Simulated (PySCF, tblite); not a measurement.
# C4H7N: changes of charge, part 2 of 3

tblite 0.8.0 and PySCF 2.14.0. Atoms count from 0. Earlier steps stand in the parts before.

## (9) Relaxing the molecule at PBE0-D3(BJ)/def2-SVP

This step treats C4H7N+ (doublet), labelled `[NH+]=CC1CC1` (the label fixes atoms and charge, not where charge and spin sit).

The job: settings as JSON, then the geometry in Å.

```
{"job": {"xc": "PBE0", "basis": "def2-SVP", "d3": "d3bj", "grid": 1, "kind": "geom"}, "charge": 1, "multiplicity": 2}
N      2.009270     0.312830     0.565285
C      1.358833    -0.403408    -0.180765
C     -0.077290    -0.523434    -0.500397
C     -1.079906    -0.283486     0.602592
C     -0.919885     0.729236    -0.499015
H      1.890543     1.061454     1.227544
H      1.938459    -1.137779    -0.762661
H     -0.307311    -1.285042    -1.233007
H     -1.937669    -0.940785     0.613578
H     -0.736279    -0.007907     1.588251
H     -1.662553     0.800849    -1.280770
H     -0.469880     1.676953    -0.244681
```

Output:

```text
step   0  E = -210.60336488  max force = 0.026762
step   1  E = -210.60926078  max force = 0.007632
step   2  E = -210.60955342  max force = 0.001257
step   3  E = -210.60957006  max force = 0.000501
step   4  E = -210.60957314  max force = 0.000229
optimisation converged
```

Run time: 56 s. Hardware: 1 thread of Intel Xeon at 2.70GHz, shared host.

The steps of the relaxation:

| step | energy from step 0 (eV) | largest force component (eV/Å) |
| --- | --- | --- |
| 0 | 0.0000 | 1.3762 |
| 1 | -0.1604 | 0.3925 |
| 2 | -0.1684 | 0.0646 |
| 3 | -0.1689 | 0.0258 |
| 4 | -0.1689 | 0.0118 |

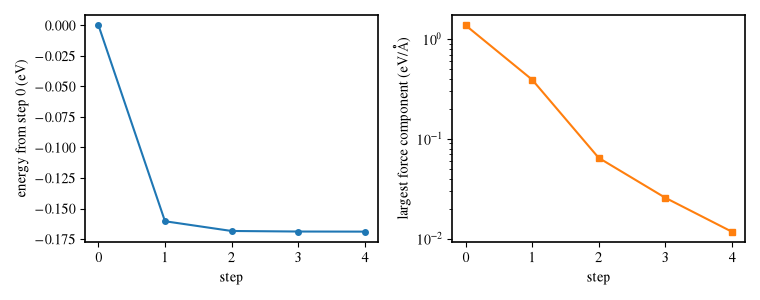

Energy and largest force along the relaxation.

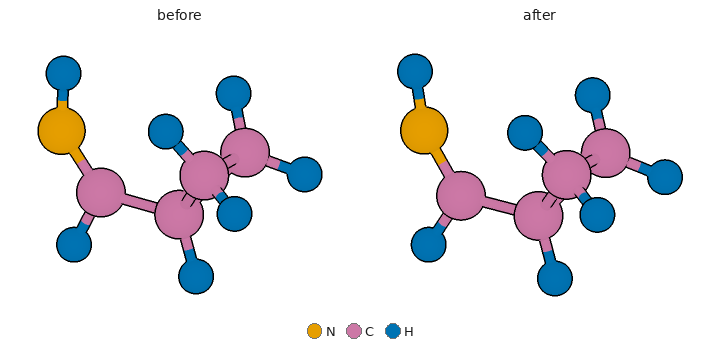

The geometry before (left) and after (right).

Distances of close pairs at the start and the end, largest changes first:

```csv
bond,before (Å),after (Å),change (Å)
C3–C4,1.505,1.466,-0.039
N0–C1,1.222,1.251,+0.029
C2–C3,1.510,1.535,+0.025
C2–C4,1.510,1.534,+0.024
C1–C2,1.476,1.454,-0.022
C4–H11,1.080,1.093,+0.014
C3–H9,1.080,1.093,+0.014
N0–H5,1.007,1.019,+0.013
```

The next job starts from the end point, and lists it.

| at the end point | value |
| --- | --- |
| point group (found at 0.08 Å tolerance) | Cs |
| rotational constants (GHz, main isotopes) | 11.246, 3.796, 3.630 |
| ⟨S²⟩ | 0.760 |

## (10) Single point (C₄H₇N): wB97X-D3(BJ)/ma-def2-TZVP

Geometry: PBE0-D3(BJ)/def2-SVP, that of another charge or spin state.

The job: settings as JSON, then the geometry in Å.

```
{"job": {"kind": "sp", "xc": "wB97X", "basis": "ma-def2-TZVP", "d3": "d3bj", "grid": 2}, "charge": 0, "multiplicity": 1}
N      1.939091     0.354334     0.567958
C      1.342096    -0.415414    -0.216872
C     -0.078842    -0.519515    -0.508289
C     -1.108272    -0.265293     0.601442
C     -0.966759     0.730635    -0.465464
H      2.028552     1.097924     1.259457
H      2.016393    -1.113585    -0.760288
H     -0.301724    -1.286820    -1.251767
H     -1.957360    -0.953314     0.587271
H     -0.716523    -0.046778     1.598596
H     -1.712462     0.775076    -1.263246
H     -0.471555     1.681963    -0.252666
```

Output:

```text
coarse grid: 9752 points
cycle   1  E = -211.4537778815  dE =  9.246e-01  |g| = 4.206e-01  |ddm| = 2.603e+00
cycle   2  E = -211.4552429212  dE = -1.465e-03  |g| = 4.733e-01  |ddm| = 1.816e+00
cycle   3  E = -211.4990250630  dE = -4.378e-02  |g| = 4.024e-02  |ddm| = 5.658e-01
cycle   4  E = -211.4995957765  dE = -5.707e-04  |g| = 1.862e-02  |ddm| = 2.315e-01
cycle   5  E = -211.4996982655  dE = -1.025e-04  |g| = 5.698e-03  |ddm| = 1.048e-01
cycle   6  E = -211.4997126979  dE = -1.443e-05  |g| = 1.610e-03  |ddm| = 3.938e-02
cycle   7  E = -211.4997146347  dE = -1.937e-06  |g| = 6.469e-04  |ddm| = 1.241e-02
final grid: 93432 points
cycle   8  E = -211.4827437599  dE = -4.169e-05  |g| = 2.660e-03  |ddm| = 7.283e-02
cycle   9  E = -211.4827450332  dE = -1.273e-06  |g| = 1.817e-03  |ddm| = 1.589e-02
cycle  10  E = -211.4827457856  dE = -7.523e-07  |g| = 2.490e-04  |ddm| = 2.539e-03
cycle  11  E = -211.4827458156  dE = -3.000e-08  |g| = 1.220e-04  |ddm| = 2.164e-03
cycle  12  E = -211.4827458197  dE = -4.119e-09  |g| = 4.542e-05  |ddm| = 6.510e-04
converged SCF energy = -211.4827458197
```

Wall time 22 s (1 thread of Intel Xeon at 2.70GHz, shared host); peak memory 0.7 GiB.

## (11) Single point (C4H7N+ (doublet), [NH+]=CC1CC1): wB97X-D3(BJ)/ma-def2-TZVP

Geometry: PBE0-D3(BJ)/def2-SVP.

Settings changed since step 10:

```diff
@@ -1,2 +1,2 @@
-{"job": {"kind": "sp", "xc": "wB97X", "basis": "ma-def2-TZVP", "d3": "d3bj", "grid": 2}, "charge": 0, "multiplicity": 1}
+{"job": {"kind": "sp", "xc": "wB97X", "basis": "ma-def2-TZVP", "d3": "d3bj", "grid": 2}, "charge": 1, "multiplicity": 2}
 N      1.939091     0.354334     0.567958
```

Output:

```text
final grid: 93432 points
cycle   1  E = -211.1111828172  dE = -1.828e-02  |g| = 4.004e-01  |ddm| = 1.038e+00
cycle   2  E = -211.0989841173  dE =  1.220e-02  |g| = 4.246e-01  |ddm| = 4.936e-01
cycle   3  E = -211.1747436508  dE = -7.576e-02  |g| = 4.340e-02  |ddm| = 3.084e-01
cycle   4  E = -211.1759803007  dE = -1.237e-03  |g| = 1.535e-02  |ddm| = 5.505e-02
cycle   5  E = -211.1764332450  dE = -4.529e-04  |g| = 6.885e-03  |ddm| = 3.573e-02
cycle   6  E = -211.1765801625  dE = -1.469e-04  |g| = 3.608e-03  |ddm| = 2.037e-02
cycle   7  E = -211.1766245143  dE = -4.435e-05  |g| = 1.101e-03  |ddm| = 1.417e-02
cycle   8  E = -211.1766278099  dE = -3.296e-06  |g| = 5.156e-04  |ddm| = 3.778e-03
cycle   9  E = -211.1766285227  dE = -7.128e-07  |g| = 2.842e-04  |ddm| = 1.487e-03
cycle  10  E = -211.1766287625  dE = -2.397e-07  |g| = 1.696e-04  |ddm| = 6.564e-04
cycle  11  E = -211.1766288717  dE = -1.093e-07  |g| = 6.443e-05  |ddm| = 5.698e-04
cycle  12  E = -211.1766288829  dE = -1.118e-08  |g| = 4.049e-05  |ddm| = 2.012e-04
cycle  13  E = -211.1766288846  dE = -1.695e-09  |g| = 1.399e-05  |ddm| = 7.235e-05
converged SCF energy = -211.1766288846
```

Wall time 48 s (1 thread of Intel Xeon at 2.70GHz, shared host); peak memory 0.81 GiB.

## (12) Single point (C4H7N): wB97X-D3(BJ)/ma-def2-TZVP in acetonitrile

Geometry: PBE0-D3(BJ)/def2-SVP.

The job: settings as JSON, then the geometry in Å.

```
{"job": {"kind": "sp", "xc": "wB97X", "basis": "ma-def2-TZVP", "d3": "d3bj", "grid": 2, "solvent": "acetonitrile"}, "charge": 0, "multiplicity": 1}
N      2.032947     0.326228     0.590244
C      1.415278    -0.448739    -0.202307
C     -0.044875    -0.516406    -0.484651
C     -1.037335    -0.254177     0.623674
C     -0.874804     0.745445    -0.463981
H      1.380908     0.963908     1.065227
H      2.028144    -1.175211    -0.763559
H     -0.326899    -1.273183    -1.221219
H     -1.942406    -0.866029     0.648923
H     -0.619877    -0.022011     1.608678
H     -1.663456     0.845097    -1.213808
H     -0.343691     1.675932    -0.239213
```

Output:

```text
final grid: 93432 points
cycle   1  E = -211.5278191043  dE = -1.260e-03  |g| = 2.911e-02  |ddm| = 3.335e-01
cycle   2  E = -211.5279463465  dE = -1.272e-04  |g| = 2.812e-02  |ddm| = 1.559e-01
cycle   3  E = -211.5281136387  dE = -1.673e-04  |g| = 4.994e-03  |ddm| = 3.132e-02
cycle   4  E = -211.5281328521  dE = -1.921e-05  |g| = 1.452e-03  |ddm| = 5.918e-02
cycle   5  E = -211.5281343638  dE = -1.512e-06  |g| = 5.013e-04  |ddm| = 1.259e-02
cycle   6  E = -211.5281345109  dE = -1.471e-07  |g| = 1.497e-04  |ddm| = 1.682e-03
cycle   7  E = -211.5281345271  dE = -1.618e-08  |g| = 4.507e-05  |ddm| = 7.844e-04
cycle   8  E = -211.5281345280  dE = -8.791e-10  |g| = 1.520e-05  |ddm| = 2.442e-04
converged SCF energy = -211.5281345280
```

Run time: 26 s. Hardware: 1 thread of Intel Xeon at 2.70GHz, shared host; peak memory 0.81 GiB.

## (13) Single point (C4H7N+ (doublet), [NH+]=CC1CC1): wB97X-D3(BJ)/ma-def2-TZVP in acetonitrile

Geometry: PBE0-D3(BJ)/def2-SVP.

The job: settings as JSON, then the geometry in Å.

```
{"job": {"kind": "sp", "xc": "wB97X", "basis": "ma-def2-TZVP", "d3": "d3bj", "grid": 2, "solvent": "acetonitrile"}, "charge": 1, "multiplicity": 2}
N      1.939091     0.354334     0.567958
C      1.342096    -0.415414    -0.216872
C     -0.078842    -0.519515    -0.508289
C     -1.108272    -0.265293     0.601442
C     -0.966759     0.730635    -0.465464
H      2.028552     1.097924     1.259457
H      2.016393    -1.113585    -0.760288
H     -0.301724    -1.286820    -1.251767
H     -1.957360    -0.953314     0.587271
H     -0.716523    -0.046778     1.598596
H     -1.712462     0.775076    -1.263246
H     -0.471555     1.681963    -0.252666
```

Output:

```text
final grid: 93432 points
cycle   1  E = -211.2736242839  dE = -1.354e-03  |g| = 1.328e-02  |ddm| = 2.656e-01
cycle   2  E = -211.2737774957  dE = -1.532e-04  |g| = 7.205e-03  |ddm| = 7.970e-02
cycle   3  E = -211.2738133663  dE = -3.587e-05  |g| = 3.428e-03  |ddm| = 1.546e-02
cycle   4  E = -211.2738256331  dE = -1.227e-05  |g| = 1.102e-03  |ddm| = 1.487e-02
cycle   5  E = -211.2738271134  dE = -1.480e-06  |g| = 4.822e-04  |ddm| = 3.117e-03
cycle   6  E = -211.2738273760  dE = -2.626e-07  |g| = 1.586e-04  |ddm| = 1.276e-03
cycle   7  E = -211.2738274273  dE = -5.123e-08  |g| = 5.955e-05  |ddm| = 8.993e-04
cycle   8  E = -211.2738274351  dE = -7.864e-09  |g| = 3.565e-05  |ddm| = 1.411e-04
converged SCF energy = -211.2738274351
```

Wall time 36 s (1 thread of Intel Xeon at 2.70GHz, shared host); peak memory 0.81 GiB.

## (14) Single point (C₄H₇N− (doublet)): wB97X-D3(BJ)/ma-def2-TZVP

Geometry: PBE0-D3(BJ)/def2-SVP, that of another charge or spin state.

The job: settings as JSON, then the geometry in Å.

```
{"job": {"kind": "sp", "xc": "wB97X", "basis": "ma-def2-TZVP", "d3": "d3bj", "grid": 2}, "charge": -1, "multiplicity": 2}
N      2.032947     0.326228     0.590244
C      1.415278    -0.448739    -0.202307
C     -0.044875    -0.516406    -0.484651
C     -1.037335    -0.254177     0.623674
C     -0.874804     0.745445    -0.463981
H      1.380908     0.963908     1.065227
H      2.028144    -1.175211    -0.763559
H     -0.326899    -1.273183    -1.221219
H     -1.942406    -0.866029     0.648923
H     -0.619877    -0.022011     1.608678
H     -1.663456     0.845097    -1.213808
H     -0.343691     1.675932    -0.239213
```

Output:

```text
final grid: 93432 points
cycle   1  E = -211.4850373778  dE = -9.723e-04  |g| = 1.933e-02  |ddm| = 1.013e+02
cycle   2  E = -211.4851904524  dE = -1.531e-04  |g| = 1.931e-02  |ddm| = 2.677e+01
cycle   3  E = -211.4853915367  dE = -2.011e-04  |g| = 3.712e-03  |ddm| = 9.434e+00
cycle   4  E = -211.4854431342  dE = -5.160e-05  |g| = 2.433e-03  |ddm| = 9.956e+00
cycle   5  E = -211.4855212206  dE = -7.809e-05  |g| = 1.881e-03  |ddm| = 2.008e+01
cycle   6  E = -211.4856034569  dE = -8.224e-05  |g| = 1.257e-03  |ddm| = 3.624e+01
cycle   7  E = -211.4856528505  dE = -4.939e-05  |g| = 6.334e-04  |ddm| = 4.902e+01
cycle   8  E = -211.4856636088  dE = -1.076e-05  |g| = 4.451e-04  |ddm| = 2.530e+01
cycle   9  E = -211.4856671025  dE = -3.494e-06  |g| = 3.275e-04  |ddm| = 9.153e+00
cycle  10  E = -211.4856693652  dE = -2.263e-06  |g| = 2.486e-04  |ddm| = 6.053e+00
cycle  11  E = -211.4856709766  dE = -1.611e-06  |g| = 1.740e-04  |ddm| = 3.132e+00
cycle  12  E = -211.4856719385  dE = -9.619e-07  |g| = 1.148e-04  |ddm| = 3.641e+00
cycle  13  E = -211.4856723210  dE = -3.825e-07  |g| = 6.836e-05  |ddm| = 4.822e+00
cycle  14  E = -211.4856723985  dE = -7.748e-08  |g| = 3.024e-05  |ddm| = 3.265e+00
cycle  15  E = -211.4856724059  dE = -7.353e-09  |g| = 1.679e-05  |ddm| = 1.032e+00
converged SCF energy = -211.4856724059
```

Wall time 58 s (1 thread of Intel Xeon at 2.70GHz, shared host); peak memory 0.81 GiB.

## (15) Relaxing the molecule with GFN2-xTB

This step treats C₄H₇N− (doublet), labelled `[NH-][CH]C1CC1` (the label fixes atoms and charge, not where charge and spin sit).

The job: settings as JSON, then the geometry in Å.

```
{"job": {"kind": "relax", "xc": "GFN2-xTB", "basis": "xTB"}, "charge": -1, "multiplicity": 2}
N      2.049200     0.320100     0.585000
C      1.404500    -0.440100    -0.225300
C     -0.027400    -0.524000    -0.481500
C     -1.039800    -0.239600     0.603100
C     -0.878000     0.741600    -0.452600
H      1.369900     0.962200     1.056400
H      2.028600    -1.169400    -0.774600
H     -0.315500    -1.264200    -1.216200
H     -1.933400    -0.872900     0.647700
H     -0.629200    -0.024700     1.614000
H     -1.670400     0.841100    -1.220700
H     -0.352100     1.669200    -0.239300
```

Output:

```text
step      E/eV     max force
  0    -410.61075    5.016
  1    -410.78252    3.473
  2    -410.90383    0.744
  3    -410.91387    0.247
  4    -410.91891    0.290
  5    -410.92730    0.152
  6    -410.92862    0.110
  7    -410.93119    0.173
  8    -410.93327    0.183
  9    -410.93547    0.129
 10    -410.93692    0.101
 11    -410.93797    0.088
 12    -410.93878    0.093
 13    -410.93954    0.083
 14    -410.94043    0.084
 15    -410.94159    0.083
 16    -410.94280    0.103
 17    -410.94372    0.075
 18    -410.94423    0.050
 19    -410.94451    0.037
 20    -410.94469    0.038
 21    -410.94482    0.032
 22    -410.94490    0.025
 23    -410.94496    0.029
 24    -410.94500    0.024
 25    -410.94502    0.010
 26    -410.94504    0.010
```

Hardware: 1 thread of Intel Xeon at 2.70GHz, shared host.

Step by step:

```csv
step,energy from step 0 (eV),largest force (eV/Å)
0,0.0000,5.0163
1,-0.1718,3.4726
2,-0.2931,0.7440
3,-0.3031,0.2473
4,-0.3082,0.2905
5,-0.3166,0.1516
6,-0.3179,0.1105
7,-0.3204,0.1735
8,-0.3225,0.1833
9,-0.3247,0.1293
10,-0.3262,0.1011
11,-0.3272,0.0880
12,-0.3280,0.0931
13,-0.3288,0.0834
14,-0.3297,0.0841
15,-0.3308,0.0826
16,-0.3320,0.1030
17,-0.3330,0.0747
18,-0.3335,0.0503
19,-0.3338,0.0371
20,-0.3339,0.0377
21,-0.3341,0.0319
22,-0.3342,0.0247
23,-0.3342,0.0290
24,-0.3342,0.0243
25,-0.3343,0.0105
26,-0.3343,0.0100
```

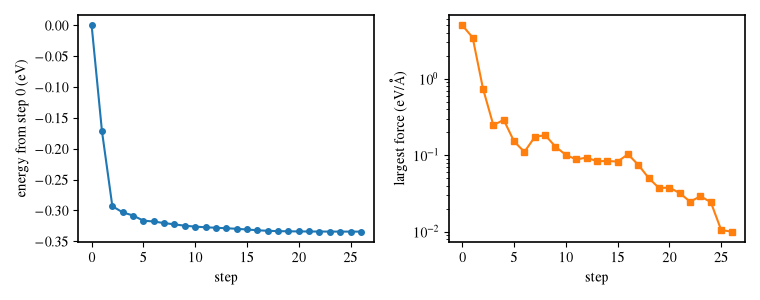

Energy and force, step by step.

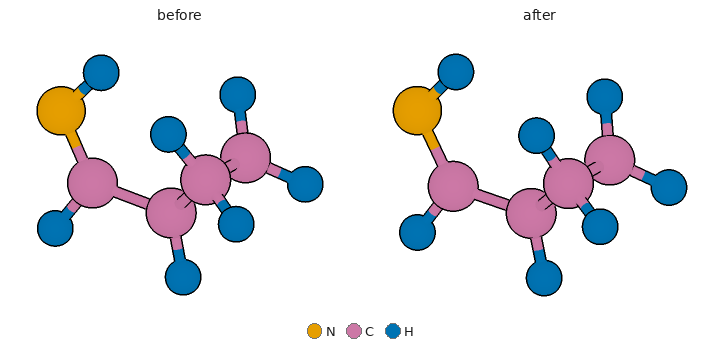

The geometry before (left) and after (right).

Distances of close pairs at the start and the end, largest changes first:

```csv
bond,before (Å),after (Å),change (Å)
N0–C1,1.285,1.366,+0.081
C3–C4,1.450,1.512,+0.061
C2–C3,1.511,1.547,+0.036
C3–H9,1.112,1.082,-0.030
C4–H10,1.108,1.086,-0.022
C2–C4,1.525,1.544,+0.019
N0–H5,1.047,1.029,-0.018
C1–H6,1.106,1.091,-0.015
```

The final coordinates are the input of the step that follows.

## (16) Harmonic vibrations with GFN2-xTB

The job: settings as JSON, then the geometry in Å.

```
{"job": {"kind": "ir", "xc": "GFN2-xTB", "basis": "xTB"}, "charge": -1, "multiplicity": 2}
N      2.153852     0.327714     0.600704
C      1.432084    -0.473872    -0.236687
C      0.006012    -0.503795    -0.471840
C     -1.063976    -0.272059     0.620511
C     -0.901893     0.745361    -0.485531
H      1.505229     0.965275     1.081990
H      2.024303    -1.196341    -0.799478
H     -0.296152    -1.254150    -1.205993
H     -1.970100    -0.870157     0.626508
H     -0.724621     0.009710     1.608078
H     -1.699494     0.824803    -1.217891
H     -0.458913     1.696994    -0.224418
```

Output:

```text
mode    cm-1     km/mol
  1      74.2      6.01
  2     195.5      8.73
  3     225.7      4.36
  4     353.6     10.30
  5     551.9      7.67
  6     570.7      4.25
  7     666.8     55.30
  8     748.4      5.91
  9     795.1     10.95
 10     815.9      0.38
 11     940.9     34.00
 12     951.8      4.02
 13    1003.2      0.13
 14    1044.4    110.99
 15    1052.6      2.96
 16    1147.2     92.43
 17    1160.9      0.91
 18    1215.3      1.07
 19    1329.5    122.37
 20    1361.1      5.82
 21    1438.5     15.53
 22    1459.4     15.50
 23    1500.2     75.29
 24    2897.7     79.35
 25    2923.3    386.34
 26    2973.2     87.26
 27    2993.2    185.42
 28    3045.2     62.19
 29    3057.7    116.67
 30    3178.6    193.47
ZPE 249.252  H(298)-E 267.707  G(298)-E 172.100 kJ/mol  S 320.67 J/(mol K)
```

Which atoms move in the most intense modes:

| cm⁻¹ | km/mol | atoms |
| --- | --- | --- |
| 1044 | 111.0 | C2 28 %, H7 24 %, N0 19 % |
| 1147 | 92.4 | C4 31 %, C3 31 %, H6 16 % |
| 1330 | 122.4 | H7 54 %, C2 26 %, H6 12 % |
| 2923 | 386.3 | H7 47 %, H6 43 % |
| 2973 | 87.3 | H8 48 %, H10 44 % |
| 2993 | 185.4 | H10 46 %, H8 43 % |
| 3058 | 116.7 | H9 49 %, H11 41 % |
| 3179 | 193.5 | H5 93 % |

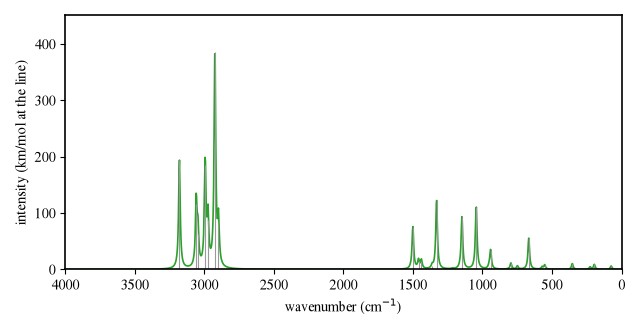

The infrared spectrum from these modes, unscaled. Lines are broadened to a width of 14 cm⁻¹ (Lorentzian).

[end of part 2 of 3]
